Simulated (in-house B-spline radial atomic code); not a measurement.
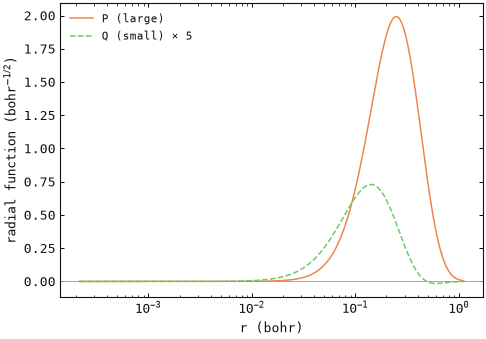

System: Np⁴⁵⁺ (Z = 93, 48 electrons), configuration [He] 2s2 2p5 3s2 3p6 3d10 4s2 4p6 4d10 4f3 (2p1/2: 1, 2p3/2: 4, 4f5/2: 1.2857, 4f7/2: 1.7143). Computed with an in-house B-spline radial code: Dirac-Hartree-Fock, average of configuration, Fermi nucleus, basis-set limit.

The plot shows the large and small radial components of one occupied spinor.

Q: Which spinor (n, l, j) is it?

Answer: It is 4f5/2. The spinor has κ = 3: the large component has l = 3 and 0 radial nodes, the small one has l = 2. The small component carries 0.33 % of the norm; ⟨r⟩ = 0.290 bohr and the eigenvalue is −2245 eV. The nodes of P give n − l − 1 and its extent picks the shell; Q has as many nodes as P for κ < 0 and one more for κ > 0.

Cost: the run behind this took 0.75 s on one thread (processor not recorded).
